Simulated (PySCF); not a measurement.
Geometry relaxation of C2H3F4NSi

- system: C2H3F4NSi
- method: PBE0-D3(BJ)/def2-SVPD geometry optimisation, gas phase (PySCF 2.14.0)

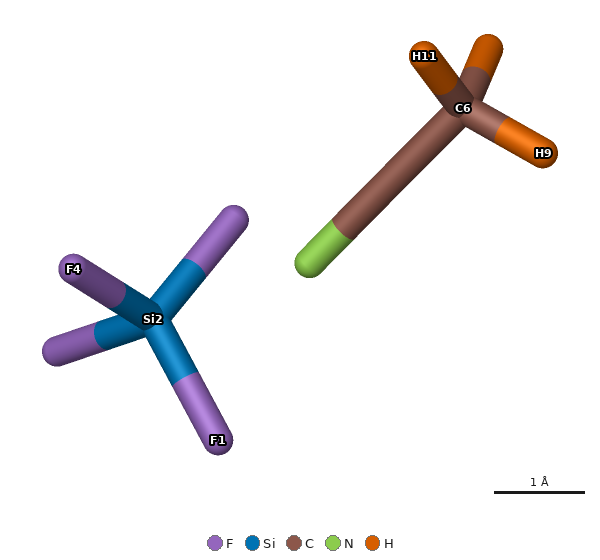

Fig. 1: The structure as given in the input (stick view, seen at a tilt; atoms are numbered from 1 in the order of the input). Bond lengths as drawn: C–C 1.44 Å, C–H 1.08 to 1.10 Å, C–N 1.14 Å and F–Si 1.56 to 1.59 Å.

Summary:

| quantity | value |
| --- | --- |
| outcome | converged |
| total energy | −820.755498 hartree |
| dipole moment | 8.87 D |
| point group | C3 |
| hardware | 1 CPU thread, shared host |
| wall time | 1.9 min |
| peak memory | 0.9 GiB |

The input:
```
{"job": {"xc": "PBE0", "basis": "def2-SVPD", "d3": "d3bj", "grid": 2, "kind": "geom", "shake": 0.01}, "charge": 0, "multiplicity": 1, "parts": [{"atoms": "0-4", "charge": 0, "multiplicity": 1}, {"atoms": "5-10", "charge": 0, "multiplicity": 1}]}
F     -1.167005    -1.192626    -0.606582
Si    -0.104548    -0.204642    -0.031119
F     -0.593463     0.616541     1.220502
F      0.682340     0.684465    -1.094474
F      1.016533    -1.166069     0.529747
C     -3.301127     3.557880    -0.584741
C     -2.532078     2.351949    -0.777850
N     -1.930942     1.398123    -0.947318
H     -4.331634     3.394434    -0.869394
H     -3.271850     3.820232     0.483018
H     -2.874065     4.355772    -1.165873
```

The first line tells a small driver script what to run in PySCF; the rest is the geometry in Å.

Launch command:
```bash
OMP_NUM_THREADS=1 python <driver script> task.json out
```

Log:
```
step   0  E = -820.74889276  max force = 0.028071
step   1  E = -820.75253106  max force = 0.002856
step   2  E = -820.75281587  max force = 0.001667
step   3  E = -820.75352465  max force = 0.004917
step   4  E = -820.75330212  max force = 0.013030
step   5  E = -820.75471380  max force = 0.005366
step   6  E = -820.75493105  max force = 0.004312
step   7  E = -820.75527139  max force = 0.003442
step   8  E = -820.75536743  max force = 0.001878
step   9  E = -820.75546216  max force = 0.000680
step  10  E = -820.75548343  max force = 0.000841
step  11  E = -820.75549137  max force = 0.000554
step  12  E = -820.75549769  max force = 0.000268
optimisation converged
```

Trajectory as extended XYZ (Å, eV, eV/Å), 13 frames, from step=0 to step=12:
```
11
Properties=species:S:1:pos:R:3:forces:R:3 step=0 energy=-22333.71495
F    -1.1670   -1.1926   -0.6066   -0.9915  -0.8542  -0.5776
Si   -0.1046   -0.2046   -0.0311    0.4379   0.8699  -0.6131
F    -0.5935    0.6165    1.2205   -0.2760   0.4975   0.8180
F     0.6823    0.6845   -1.0945    0.0295   0.1140  -0.1689
F     1.0165   -1.1661    0.5298    0.8213  -0.6768   0.5012
C    -3.3011    3.5579   -0.5847    0.1843  -0.4038   0.7982
C    -2.5321    2.3519   -0.7779   -0.9309   1.2237  -0.0053
N    -1.9309    1.3981   -0.9473    1.0331  -1.4435  -0.0706
H    -4.3316    3.3944   -0.8694   -0.5381  -0.0624  -0.2111
H    -3.2719    3.8202    0.4830   -0.0158   0.0973  -0.0593
H    -2.8741    4.3558   -1.1659    0.2463   0.6382  -0.4114
11
Properties=species:S:1:pos:R:3:forces:R:3 step=1 energy=-22333.81395
F    -1.1889   -1.2155   -0.7137   -0.0440   0.0032   0.0097
Si   -0.0929   -0.2311   -0.1037   -0.0120   0.0717   0.1069
F    -0.5302    0.5584    1.2194    0.0264  -0.0265  -0.0136
F     0.6660    0.6513   -1.1973    0.0087   0.0024   0.0170
F     1.0436   -1.2223    0.4621   -0.0194  -0.0030  -0.0974
C    -3.3549    3.5857   -0.5249   -0.0817   0.0874  -0.1027
C    -2.5533    2.3927   -0.6913    0.0824  -0.1468  -0.0323
N    -1.9037    1.4464   -0.8034    0.0221   0.0383   0.0325
H    -4.3895    3.3958   -0.8431    0.0306   0.0002   0.0071
H    -3.3559    3.8875    0.5294    0.0021   0.0067   0.0547
H    -2.9405    4.4049   -1.1297   -0.0152  -0.0335   0.0181
11
Properties=species:S:1:pos:R:3:forces:R:3 step=2 energy=-22333.82170
F    -1.2145   -1.1880   -0.7019   -0.0457  -0.0549   0.0227
Si   -0.1027   -0.2184   -0.0955   -0.0597   0.0857  -0.0288
F    -0.5139    0.5561    1.2438    0.0152  -0.0117   0.0296
F     0.6524    0.6687   -1.1877    0.0832   0.0132  -0.0007
F     1.0349   -1.2286    0.4313   -0.0063  -0.0124  -0.0430
C    -3.3523    3.5737   -0.5352   -0.0039   0.0073  -0.0158
C    -2.5367    2.3847   -0.6907    0.0111  -0.0342  -0.0201
N    -1.8744    1.4461   -0.7903   -0.0125   0.0572   0.0758
H    -4.3841    3.3763   -0.8549    0.0118  -0.0231  -0.0065
H    -3.3586    3.8797    0.5200    0.0026  -0.0128  -0.0070
H    -2.9420    4.3936   -1.1398    0.0042  -0.0144  -0.0062
11
Properties=species:S:1:pos:R:3:forces:R:3 step=3 energy=-22333.84099
F    -1.2910   -1.1111   -0.6741   -0.0634  -0.1553  -0.0101
Si   -0.1355   -0.1742   -0.0904   -0.2369   0.1766  -0.2481
F    -0.4619    0.5496    1.2983    0.0918  -0.0281   0.2528
F     0.6430    0.7107   -1.1704    0.1611   0.0630  -0.0895
F     0.9898   -1.2436    0.3307    0.0916  -0.1036   0.0976
C    -3.3482    3.5380   -0.5697    0.1510  -0.1440   0.2141
C    -2.4878    2.3672   -0.6491   -0.0977   0.1570   0.0014
N    -1.7845    1.4555   -0.6675   -0.0747   0.0816   0.0124
H    -4.3645    3.3013   -0.9040   -0.0382  -0.0589  -0.0423
H    -3.3857    3.8732    0.4798   -0.0216  -0.0149  -0.1252
H    -2.9432    4.3490   -1.1854    0.0370   0.0266  -0.0632
11
Properties=species:S:1:pos:R:3:forces:R:3 step=4 energy=-22333.83493
F    -1.4984   -0.8944   -0.5523   -0.3186   0.0026  -0.0630
Si   -0.2316   -0.0314   -0.0570   -0.0581   0.0116  -0.4496
F    -0.2321    0.4357    1.4751   -0.0239   0.1335   0.3516
F     0.6308    0.8203   -1.1148    0.0843   0.4132  -0.2705
F     0.8105   -1.2550    0.0175    0.4226  -0.5878   0.3408
C    -3.3395    3.4320   -0.6771    0.4163  -0.2945   0.6700
C    -2.3629    2.3560   -0.5311   -0.4218   0.6410   0.0381
N    -1.5652    1.5594   -0.3233    0.0070  -0.2733  -0.0175
H    -4.2931    3.0585   -1.0539   -0.1296  -0.1299  -0.1092
H    -3.4878    3.8569    0.3357   -0.0511  -0.0357  -0.3185
H    -2.9472    4.2088   -1.3355    0.0729   0.1191  -0.1723
11
Properties=species:S:1:pos:R:3:forces:R:3 step=5 energy=-22333.87334
F    -1.3922   -1.0025   -0.6288    0.0023  -0.1665  -0.0300
Si   -0.1674   -0.1171   -0.0858   -0.2759   0.1504  -0.2400
F    -0.3451    0.5020    1.3826    0.0812   0.0155   0.1891
F     0.6430    0.7687   -1.1533    0.0610   0.0260  -0.0378
F     0.9220   -1.2736    0.1955    0.0941  -0.0897   0.0769
C    -3.3486    3.4961   -0.6138    0.1329  -0.1423   0.2058
C    -2.4392    2.3640   -0.5802   -0.0795   0.1838   0.0723
N    -1.6973    1.4901   -0.4943    0.0346   0.0324  -0.0254
H    -4.3344    3.1886   -0.9801   -0.0445  -0.0362  -0.0408
H    -3.4491    3.8855    0.4119   -0.0278  -0.0021  -0.1129
H    -2.9444    4.2846   -1.2586    0.0216   0.0286  -0.0571
11
Properties=species:S:1:pos:R:3:forces:R:3 step=6 energy=-22333.87926
F    -1.4184   -1.0016   -0.6212   -0.0173   0.0351  -0.0306
Si   -0.1888   -0.1083   -0.0937   -0.1227   0.2217  -0.1050
F    -0.3254    0.4872    1.3921    0.0913  -0.0612   0.2190
F     0.6182    0.7842   -1.1623    0.1224  -0.0769  -0.0769
F     0.9035   -1.2735    0.1612    0.0438  -0.0393   0.0288
C    -3.3437    3.4834   -0.6175    0.0902  -0.0734   0.0919
C    -2.4046    2.3809   -0.5424   -0.0097   0.1064   0.0936
N    -1.6403    1.5297   -0.4311   -0.1774  -0.0941  -0.1116
H    -4.3131    3.1394   -0.9986   -0.0034  -0.0364  -0.0212
H    -3.4784    3.8979    0.3924   -0.0205   0.0025  -0.0559
H    -2.9472    4.2651   -1.2771    0.0033   0.0157  -0.0320
11
Properties=species:S:1:pos:R:3:forces:R:3 step=7 energy=-22333.88852
F    -1.4930   -0.9067   -0.5868   -0.0148   0.0460  -0.0587
Si   -0.2188   -0.0453   -0.0933    0.0492  -0.0679   0.0717
F    -0.2215    0.4494    1.4416    0.0297   0.0116   0.0890
F     0.6208    0.8246   -1.1646   -0.0925   0.0437  -0.0338
F     0.8333   -1.2730    0.0559    0.0510  -0.0580   0.0166
C    -3.3359    3.4404   -0.6394    0.0076  -0.0368  -0.0464
C    -2.3700    2.3770   -0.4687    0.0163   0.0767   0.1285
N    -1.5941    1.5483   -0.2956   -0.0417  -0.0184  -0.1770
H    -4.2710    3.0346   -1.0479    0.0059  -0.0052  -0.0007
H    -3.5374    3.9061    0.3341   -0.0085   0.0129   0.0084
H    -2.9370    4.1966   -1.3287   -0.0021  -0.0046   0.0023
11
Properties=species:S:1:pos:R:3:forces:R:3 step=8 energy=-22333.89113
F    -1.4634   -0.9393   -0.5975    0.0027   0.0015  -0.0002
Si   -0.2054   -0.0674   -0.0870    0.0078  -0.0175  -0.0488
F    -0.2424    0.4562    1.4382   -0.0580   0.0534  -0.0545
F     0.6160    0.8115   -1.1622    0.0205  -0.0075  -0.0163
F     0.8645   -1.2745    0.0948    0.0162  -0.0104   0.0124
C    -3.3408    3.4595   -0.6274   -0.0345   0.0083  -0.0828
C    -2.3870    2.3820   -0.4990    0.0539  -0.0121   0.0644
N    -1.6231    1.5328   -0.3779    0.0086  -0.0369   0.0966
H    -4.2863    3.0710   -1.0290   -0.0020   0.0090   0.0040
H    -3.5218    3.9095    0.3570   -0.0041   0.0094   0.0168
H    -2.9447    4.2235   -1.3100   -0.0110   0.0027   0.0083
11
Properties=species:S:1:pos:R:3:forces:R:3 step=9 energy=-22333.89371
F    -1.4562   -0.9454   -0.6084    0.0165  -0.0079  -0.0151
Si   -0.2018   -0.0712   -0.0945   -0.0262   0.0168   0.0259
F    -0.2531    0.4677    1.4249    0.0253  -0.0147   0.0112
F     0.6167    0.8059   -1.1729   -0.0192  -0.0074  -0.0113
F     0.8717   -1.2729    0.1030   -0.0084   0.0179   0.0004
C    -3.3408    3.4607   -0.6242   -0.0149  -0.0021  -0.0214
C    -2.3891    2.3807   -0.4850    0.0187   0.0010   0.0349
N    -1.6302    1.5274   -0.3597    0.0032   0.0041  -0.0282
H    -4.2864    3.0742   -1.0273    0.0035  -0.0054   0.0019
H    -3.5251    3.9155    0.3582   -0.0032   0.0035  -0.0011
H    -2.9418    4.2225   -1.3073    0.0046  -0.0058   0.0028
11
Properties=species:S:1:pos:R:3:forces:R:3 step=10 energy=-22333.89429
F    -1.4689   -0.9318   -0.6012    0.0061   0.0104  -0.0111
Si   -0.2091   -0.0600   -0.0932    0.0215  -0.0118   0.0432
F    -0.2344    0.4611    1.4342    0.0071  -0.0083  -0.0050
F     0.6074    0.8159   -1.1758   -0.0138  -0.0074  -0.0138
F     0.8613   -1.2690    0.0845   -0.0062   0.0145  -0.0048
C    -3.3389    3.4514   -0.6291   -0.0127   0.0045  -0.0218
C    -2.3791    2.3820   -0.4684    0.0130  -0.0037   0.0228
N    -1.6162    1.5341   -0.3334   -0.0198   0.0057  -0.0209
H    -4.2763    3.0499   -1.0370    0.0049  -0.0026   0.0030
H    -3.5379    3.9172    0.3450   -0.0020   0.0037   0.0044
H    -2.9397    4.2078   -1.3181    0.0019  -0.0049   0.0041
11
Properties=species:S:1:pos:R:3:forces:R:3 step=11 energy=-22333.89450
F    -1.4665   -0.9328   -0.5998    0.0049   0.0142  -0.0016
Si   -0.2072   -0.0600   -0.0923    0.0214  -0.0157   0.0285
F    -0.2283    0.4607    1.4354   -0.0023  -0.0026  -0.0189
F     0.6038    0.8151   -1.1796   -0.0188  -0.0019  -0.0048
F     0.8652   -1.2674    0.0829   -0.0037   0.0106  -0.0023
C    -3.3410    3.4516   -0.6296   -0.0078   0.0059  -0.0063
C    -2.3808    2.3835   -0.4636   -0.0016  -0.0008   0.0055
N    -1.6192    1.5343   -0.3298    0.0088  -0.0105  -0.0018
H    -4.2765    3.0472   -1.0385    0.0005   0.0000   0.0008
H    -3.5432    3.9205    0.3425   -0.0019   0.0020  -0.0001
H    -2.9402    4.2059   -1.3198    0.0002  -0.0011   0.0009
11
Properties=species:S:1:pos:R:3:forces:R:3 step=12 energy=-22333.89468
F    -1.4630   -0.9342   -0.5963    0.0037  -0.0020   0.0089
Si   -0.2042   -0.0600   -0.0912    0.0056  -0.0026   0.0013
F    -0.2206    0.4634    1.4352   -0.0022  -0.0004  -0.0109
F     0.5943    0.8154   -1.1874   -0.0021  -0.0032  -0.0002
F     0.8732   -1.2626    0.0819   -0.0019   0.0066  -0.0032
C    -3.3434    3.4506   -0.6298    0.0033   0.0016   0.0079
C    -2.3832    2.3831   -0.4569   -0.0093  -0.0057  -0.0126
N    -1.6232    1.5323   -0.3243    0.0076   0.0042   0.0138
H    -4.2769    3.0434   -1.0401   -0.0025   0.0023  -0.0021
H    -3.5495    3.9241    0.3393   -0.0005  -0.0008  -0.0006
H    -2.9400    4.2020   -1.3216   -0.0018   0.0001  -0.0023
```

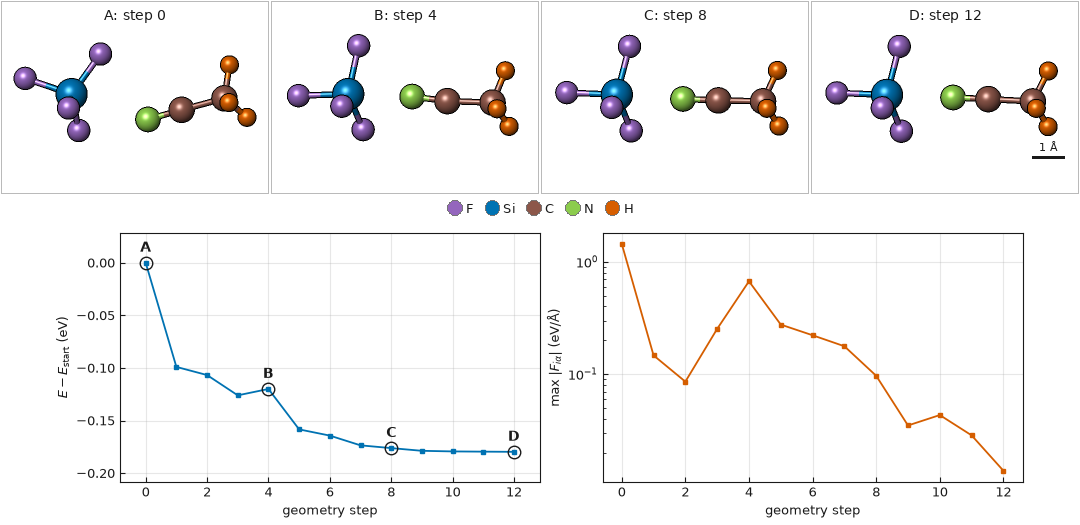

Fig. 2: Frames of the relaxation (ball-and-stick view, seen at a tilt) above the curves, on which the letters mark them (steps are counted from 0).

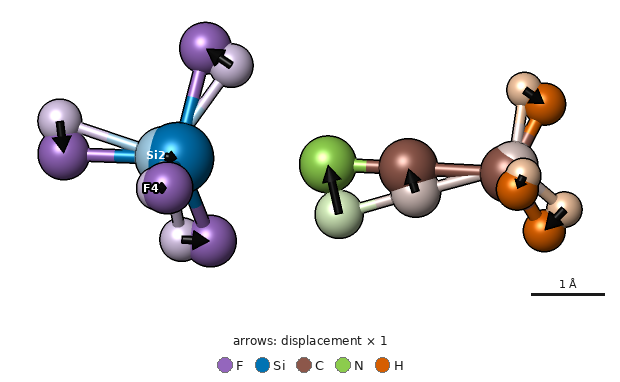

Fig. 3: Start (faint) and end (solid) with the displacements as black arrows, at true length (ball-and-stick view, seen at a tilt). The two geometries are laid on each other by the best rigid fit. N8 moves most after the best rigid fit: 0.71 Å. By element the largest moves are N 0.71 Å, F 0.46 Å, H 0.41 Å, C 0.35 Å, Si 0.18 Å. Distances before and after: F1–Si2 1.561 → 1.614 Å, Si2–F5 1.580 → 1.624 Å, Si2–F3 1.575 → 1.614 Å, C6–H11 1.076 → 1.098 Å. Among the angles that change: F3–Si2–F5 104.8° → 98.4°, F3–Si2–F4 113.1° → 118.1°, F4–Si2–F5 103.1° → 98.4°. After 12 geometry steps the energy has fallen by 0.180 eV. The largest force component goes from 1.4 to 0.014 eV/Å. (Atoms are counted from 1 in the order of the input.)

Hardware used: one thread of AMD EPYC 9R45. The machine was shared with other jobs.
